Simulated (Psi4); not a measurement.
**Geometry relaxation of CH$_{4}$F$_{2}$OSi (part 1 of 2)**

System: CH$_{4}$F$_{2}$OSi, SMILES C[Si](O)(F)F.
Method: BP86/STO-3G, RKS (Psi4 1.11).

The geometry comes from this level: PBE0-D4/def2-TZVP (4 decimals).

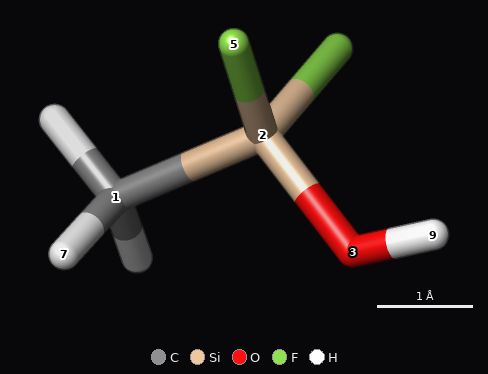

Figure 1. The structure as given in the input (stick view, seen at a tilt; atoms are numbered from 1 in the order of the input).

Summary

| quantity | value |
| --- | --- |
| outcome | converged |
| total energy | −597.199082 hartree |
| basis functions | 33 |
| HOMO | −2.49 eV |
| LUMO | 4.71 eV |
| dipole moment | 0.32 D |
| hardware | 1 thread of AMD EPYC (Zen 3), 192 GiB of memory available, shared host |
| wall time | 63 s |
| peak memory | 0.65 GiB |

Input (run_ase.py)
```python
import numpy as np
from ase.calculators.psi4 import Psi4
from ase.io import read
from ase.optimize import BFGS

atoms = read('ch4f2osi.sdf')
calc = Psi4(atoms=atoms, method='bp86', basis='STO-3G', memory='1600MB', num_threads=1, charge=0, multiplicity=1, label='ch4f2osi')
atoms.calc = calc

opt = BFGS(atoms)
done = opt.run(fmax=0.05, steps=40)
print('converged:', done)
for s, p in zip(atoms.symbols, atoms.positions):
    print(f'{s:2s} {p[0]:12.6f} {p[1]:12.6f} {p[2]:12.6f}')
```

File ch4f2osi.sdf
```

     RDKit          3D

  9  8  0  0  0  0  0  0  0  0999 V2000
   -1.1894    0.3389   -0.1622 C   0  0  0  0  0  0  0  0  0  0  0  0
    0.5801   -0.1307   -0.1925 Si  0  0  0  0  0  4  0  0  0  0  0  0
    1.0834   -0.4799    1.3080 O   0  0  0  0  0  0  0  0  0  0  0  0
    0.8274   -1.3740   -1.1519 F   0  0  0  0  0  0  0  0  0  0  0  0
    1.4719    1.0327   -0.8079 F   0  0  0  0  0  0  0  0  0  0  0  0
   -1.7955   -0.4801    0.2296 H   0  0  0  0  0  0  0  0  0  0  0  0
   -1.3421    1.2133    0.4733 H   0  0  0  0  0  0  0  0  0  0  0  0
   -1.5401    0.5775   -1.1681 H   0  0  0  0  0  0  0  0  0  0  0  0
    1.9927   -0.7439    1.4547 H   0  0  0  0  0  0  0  0  0  0  0  0
  2  1  1  0
  3  2  1  0
  4  2  1  0
  5  2  1  0
  6  1  1  0
  7  1  1  0
  8  1  1  0
  9  3  1  0
M  END
$$$$
```

Launch command:
```bash
python run_ase.py
```

Output
```
gradient() will perform analytic gradient computation.

   => Loading Basis Set <=

    Name: STO-3G
    Role: ORBITAL
    Keyword: BASIS

         ---------------------------------------------------------
                                   SCF
                              RKS Reference
                        1 Threads,   1525 MiB Core
         ---------------------------------------------------------

  ==> Geometry <==

    Molecular point group: c1
    Full point group: C1

    Geometry (in Angstrom), charge = 0, multiplicity = 1:

       Center              X                  Y                   Z               Mass
    ------------   -----------------  -----------------  -----------------  -----------------
         C           -1.859324180792     0.489403650382     0.059304211511    12.000000000000
         SI          -0.035713580126     0.006563052171     0.020981467844    27.976926534650
         O            0.396268771886    -0.342387540175     1.653238806735    15.994914619570
         F            0.254063841358    -1.293500299812    -0.956170889655    18.998403162730
         F            0.922074337177     1.200897082422    -0.599650309943    18.998403162730
         H           -2.474906634976    -0.334823761047     0.459543344890     1.007825032230
         H           -2.018158031670     1.370567047575     0.704906723575     1.007825032230
         H           -2.234650433637     0.735017128026    -0.949164495114     1.007825032230
         H            1.397438599068    -0.600602044486     1.586671372467     1.007825032230

  Running in c1 symmetry.

  Rotational constants: A =      0.12353  B =      0.11440  C =      0.11126 [cm^-1]
  Rotational constants: A =   3703.33219  B =   3429.60638  C =   3335.38019 [MHz]
  Nuclear repulsion =  253.284392991588703

  Charge       = 0
  Multiplicity = 1
  Electrons    = 50
  Nalpha       = 25
  Nbeta        = 25

  ==> Algorithm <==

  SCF Algorithm Type is DF.
  DIIS enabled.
  MOM disabled.
  Fractional occupation disabled.
  Guess Type is SAD.
  Energy threshold   = 1.00e-08
  Density threshold  = 1.00e-08
  Integral threshold = 1.00e-12

  ==> Primary Basis <==

  Basis Set: STO-3G
    Blend: STO-3G
    Number of shells: 21
    Number of basis functions: 33
    Number of Cartesian functions: 33
    Spherical Harmonics?: true
    Max angular momentum: 1

  ==> DFT Potential <==

   => LibXC <=

    Version 7.1.2

   => Composite Functional: BP86 <=

    BP86 GGA Exchange-Correlation Functional

    Deriv               =              1
    GGA                 =           TRUE
    Meta                =          FALSE

    Exchange Hybrid     =          FALSE
    MP2 Hybrid          =          FALSE

   => Exchange Functionals <=

    1.0000     XC_GGA_X_B88

   => Correlation Functionals <=

    1.0000     XC_GGA_C_P86

   => LibXC Density Thresholds  <==

    XC_GGA_C_P86:  1.00E-15
    XC_GGA_X_B88:  1.00E-15

   => Molecular Quadrature <=

    Radial Scheme          =       TREUTLER
    Pruning Scheme         =           NONE
    Nuclear Scheme         =       TREUTLER

    Blocking Scheme        =         OCTREE
    BS radius alpha        =              1
    Pruning alpha          =              1
    Radial Points          =             75
    Spherical Points       =            302
    Total Points           =         192117
    Total Blocks           =           1486
    Max Points             =            256
    Max Functions          =             31
    Weights Tolerance      =       1.00E-15

   => Loading Basis Set <=

    Name: (STO-3G AUX)
    Role: JKFIT
    Keyword: DF_BASIS_SCF

  ==> Integral Setup <==

  DFHelper Memory: AOs need 0.006 GiB; user supplied 0.970 GiB.
  SCF_SUBTYPE=INCORE selected. In-core MEM_DF algorithm will be used.
  Using in-core AOs.

  ==> MemDFJK: Density-Fitted J/K Matrices <==

    J tasked:                   Yes
    K tasked:                    No
    wK tasked:                   No
    Memory [MiB]:               992
    Algorithm:                 Core
    Schwarz Cutoff:           1E-12
    Mask sparsity (%):       1.8365
    Fitting Condition:        1E-10

   => Auxiliary Basis Set <=

  Basis Set: (STO-3G AUX)
    Blend: DEF2-UNIVERSAL-JKFIT
    Number of shells: 162
    Number of basis functions: 506
    Number of Cartesian functions: 603
    Spherical Harmonics?: true
    Max angular momentum: 4

  Cached 100.0% of DFT collocation blocks in 0.148 [GiB].

  Minimum eigenvalue in the overlap matrix is 2.3900212141E-01.
  Reciprocal condition number of the overlap matrix is 1.0545885212E-01.
    Using symmetric orthogonalization.

  ==> Pre-Iterations <==

  SCF Guess: Superposition of Atomic Densities via on-the-fly atomic UHF (no occupation information).

   -------------------------
    Irrep   Nso     Nmo
   -------------------------
     A         33      33
   -------------------------
    Total      33      33
   -------------------------

  ==> Iterations <==

                           Total Energy        Delta E     RMS |[F,P]|

   @DF-RKS iter SAD:  -595.36751834442771   -5.95368e+02   0.00000e+00
   @DF-RKS iter   1:  -597.09503336396028   -1.72752e+00   1.09966e-02 ADIIS/DIIS
   @DF-RKS iter   2:  -596.99417746572158    1.00856e-01   1.64422e-02 ADIIS/DIIS
   @DF-RKS iter   3:  -597.19397001242521   -1.99793e-01   2.53636e-03 ADIIS/DIIS
   @DF-RKS iter   4:  -597.19851071024698   -4.54070e-03   8.51238e-04 ADIIS/DIIS
   @DF-RKS iter   5:  -597.19903734286140   -5.26633e-04   2.45881e-04 ADIIS/DIIS
   @DF-RKS iter   6:  -597.19908133725858   -4.39944e-05   2.77663e-05 DIIS
   @DF-RKS iter   7:  -597.19908201746671   -6.80208e-07   2.96908e-06 DIIS
   @DF-RKS iter   8:  -597.19908202834495   -1.08782e-08   4.26581e-07 DIIS
   @DF-RKS iter   9:  -597.19908202853946   -1.94518e-10   4.47782e-08 DIIS
   @DF-RKS iter  10:  -597.19908202854072   -1.25056e-12   7.14824e-09 DIIS
  Energy and wave function converged.

  ==> Post-Iterations <==

   Electrons on quadrature grid:
      Ntotal   =   49.9999804233 ; deviation = -1.958e-05

    Orbital Energies [Eh]
    ---------------------

    Doubly Occupied:

       1A    -64.761528     2A    -23.891465     3A    -23.891250
       4A    -18.465623     5A     -9.690396     6A     -4.916368
       7A     -3.277764     8A     -3.277681     9A     -3.276219
      10A     -0.950032    11A     -0.925966    12A     -0.814984
      13A     -0.589204    14A     -0.384229    15A     -0.326057
      16A     -0.318810    17A     -0.293167    18A     -0.251700
      19A     -0.232591    20A     -0.186415    21A     -0.122179
      22A     -0.117255    23A     -0.114720    24A     -0.114412
      25A     -0.091413

    Virtual:

      26A      0.173176    27A      0.248166    28A      0.259708
      29A      0.315195    30A      0.335991    31A      0.415462
      32A      0.422919    33A      0.431028

    Final Occupation by Irrep:
              A
    DOCC [    25 ]
    NA   [    25 ]
    NB   [    25 ]

  @DF-RKS Final Energy:  -597.19908202854072

   => Energetics <=

    Nuclear Repulsion Energy =            253.2843929915887031
    One-Electron Energy =               -1337.1459794794018308
    Two-Electron Energy =                 544.4711738906066785
    DFT Exchange-Correlation Energy =     -57.8086694313342662
    Empirical Dispersion Energy =           0.0000000000000000
    VV10 Nonlocal Energy =                  0.0000000000000000
    Total Energy =                       -597.1990820285407153

Computation Completed

Properties will be evaluated at   0.000000,   0.000000,   0.000000 [a0]

Properties computed using the SCF density matrix

 Multipole Moments:

 ------------------------------------------------------------------------------------
     Multipole            Electronic (a.u.)      Nuclear  (a.u.)        Total (a.u.)
 ------------------------------------------------------------------------------------

 L = 1.  Multiply by 2.5417464519 to convert [e a0] to [Debye]
 Dipole X            :          6.2040815           -6.1053610            0.0987204
 Dipole Y            :         -1.1985822            1.1828433           -0.0157389
 Dipole Z            :         -3.2391493            3.1653714           -0.0737779
 Magnitude           :                                                    0.1242442

 ------------------------------------------------------------------------------------

	total time  =          3 seconds =       0.05 minutes

         ------------------------------------------------------------
                                   SCF GRAD
         ------------------------------------------------------------

  ==> Geometry <==

    Molecular point group: c1
    Full point group: C1

    Geometry (in Angstrom), charge = 0, multiplicity = 1:

       Center              X                  Y                   Z               Mass
    ------------   -----------------  -----------------  -----------------  -----------------
         C           -1.859324180792     0.489403650382     0.059304211511    12.000000000000
         SI          -0.035713580126     0.006563052171     0.020981467844    27.976926534650
         O            0.396268771886    -0.342387540175     1.653238806735    15.994914619570
         F            0.254063841358    -1.293500299812    -0.956170889655    18.998403162730
         F            0.922074337177     1.200897082422    -0.599650309943    18.998403162730
         H           -2.474906634976    -0.334823761047     0.459543344890     1.007825032230
         H           -2.018158031670     1.370567047575     0.704906723575     1.007825032230
         H           -2.234650433637     0.735017128026    -0.949164495114     1.007825032230
         H            1.397438599068    -0.600602044486     1.586671372467     1.007825032230

  Nuclear repulsion =  253.284392991588703

  ==> Basis Set <==

  Basis Set: STO-3G
    Blend: STO-3G
    Number of shells: 21
    Number of basis functions: 33
    Number of Cartesian functions: 33
    Spherical Harmonics?: true
    Max angular momentum: 1

  ==> DFJKGrad: Density-Fitted SCF Gradients <==

    Gradient:                    1
    J tasked:                  Yes
    K tasked:                   No
    wK tasked:                  No
    Integrals threads:           1
    Memory [MiB]:             1144
    Schwarz Cutoff:          1E-12
    Fitting Condition:       1E-10

   => Auxiliary Basis Set <=

  Basis Set: (STO-3G AUX)
    Blend: DEF2-UNIVERSAL-JKFIT
    Number of shells: 162
    Number of basis functions: 506
    Number of Cartesian functions: 603
    Spherical Harmonics?: true
    Max angular momentum: 4

  ==> DFT Potential <==

   => LibXC <=

    Version 7.1.2

   => Composite Functional: BP86 <=

    BP86 GGA Exchange-Correlation Functional

    Deriv               =              1
    GGA                 =           TRUE
    Meta                =          FALSE

    Exchange Hybrid     =          FALSE
    MP2 Hybrid          =          FALSE

   => Exchange Functionals <=

    1.0000     XC_GGA_X_B88

   => Correlation Functionals <=

    1.0000     XC_GGA_C_P86

   => LibXC Density Thresholds  <==

    XC_GGA_C_P86:  1.00E-15
    XC_GGA_X_B88:  1.00E-15

   => Molecular Quadrature <=

    Radial Scheme          =       TREUTLER
    Pruning Scheme         =           NONE
    Nuclear Scheme         =       TREUTLER

    Blocking Scheme        =         OCTREE
    BS radius alpha        =              1
    Pruning alpha          =              1
    Radial Points          =             75
    Spherical Points       =            302
    Total Points           =         192117
    Total Blocks           =           1486
    Max Points             =            256
    Max Functions          =             31
    Weights Tolerance      =       1.00E-15

  -Total Gradient:
     Atom            X                  Y                   Z
    ------   -----------------  -----------------  -----------------
       1       -0.000253356666     0.000051257014     0.000111628272
       2       -0.000318547746     0.000074082793     0.000078781729
       3       -0.000077007736    -0.000050199083     0.000480939407
       4        0.000384812080     0.000439526267    -0.000204538767
       5        0.000134134147    -0.000500617781    -0.000339315594
       6        0.000185503984    -0.000158669332     0.000146915951
       7        0.000230541836     0.000001188064     0.000169783994
       8        0.000319487343    -0.000068934774    -0.000112746692
       9       -0.000295732041     0.000049509824     0.000220603733

	total time  =          1 seconds =       0.02 minutes
```

Standard output
```
Step     Time          Energy          fmax
BFGS:    0 00:55:46   -16250.066842        4.190377
BFGS:    1 00:55:50   -16250.382571        3.079081
BFGS:    2 00:55:55   -16250.550647        1.041652
BFGS:    3 00:56:00   -16250.586015        0.505825
BFGS:    4 00:56:05   -16250.596715        0.209630
BFGS:    5 00:56:09   -16250.600625        0.180794
BFGS:    6 00:56:14   -16250.605130        0.249323
BFGS:    7 00:56:18   -16250.607968        0.225470
BFGS:    8 00:56:23   -16250.610438        0.182411
BFGS:    9 00:56:28   -16250.612327        0.134256
BFGS:   10 00:56:32   -16250.613833        0.100833
BFGS:   11 00:56:37   -16250.614519        0.067203
BFGS:   12 00:56:41   -16250.614754        0.031855
converged: True
C     -1.221462     0.347648    -0.163612
Si     0.602148    -0.135192    -0.201935
O      1.034131    -0.484143     1.430322
F      0.891926    -1.435256    -1.179088
F      1.559936     1.059142    -0.822567
H     -1.837045    -0.476579     0.236627
H     -1.380296     1.228812     0.481990
H     -1.596789     0.593262    -1.172081
H      2.035301    -0.742358     1.363755
```
